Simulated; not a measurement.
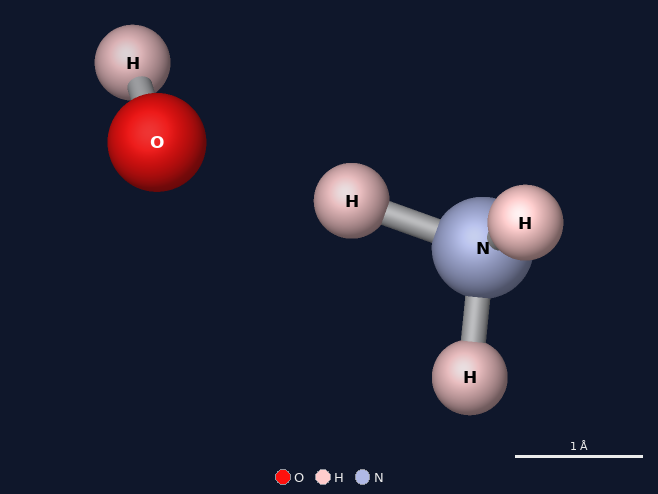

The species has charge −1 and is a spin singlet. The geometry was computed by an optimisation with PBE-D4/def2-SVPD. No frequency run is at hand to confirm it as a minimum.

> Which formula does it have?

H₄NO⁻, 6 atoms: 4 hydrogen, 1 nitrogen and 1 oxygen. Judged by distances it falls into 2 fragments: HO, NH3.

> Which point group does it belong to?

Cs.

Time and hardware: the run behind this (6 atoms in its input) took 3 s of wall time on 2 threads (processor not recorded). The program was a development build.
